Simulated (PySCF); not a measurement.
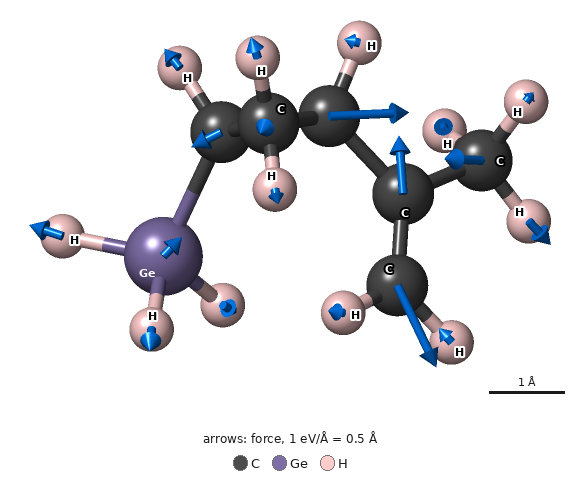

Starting geometry of C₆H₁₂Ge with the computed forces as blue arrows. Style: ball-and-stick. Shown at a tilt.

The start comes from GFN2-xTB. Its atoms were then displaced at random by about 0.01 Å.

Theory: PySCF 2.14.0, density-fitted response routines, PBE0-D3(BJ)/def2-SVP geometry optimisation, gas phase. 

What follows when this structure is relaxed?

Answer. It isn't relaxed: the largest force vector, on a C atom, is 2.46 eV/Å. The final displacements have little in common with the starting forces (cosine between the two patterns 0.03). The energy falls by 6.86 kcal/mol in 11 geometry steps. An H atom moves most after the best rigid fit: 0.93 Å. By element the largest moves are H 0.93 Å, C 0.54 Å, Ge 0.36 Å. Near-neighbour distances that change, for instance: Ge–H 1.491 → 1.543 Å, C–C 1.480 → 1.520 Å, C–C 1.310 → 1.339 Å, C–H 1.072 → 1.099 Å. Among the angles between lasting bonds that change: C–C–H 108.6° → 113.2°, C–C–H 118.2° → 114.0°, C–C–H 125.7° → 121.8°. Among other motions, torsion angles change about C–C by about 30°. Cost: 5.6 min on 1 thread of Arm Neoverse N1, with other jobs on the host.
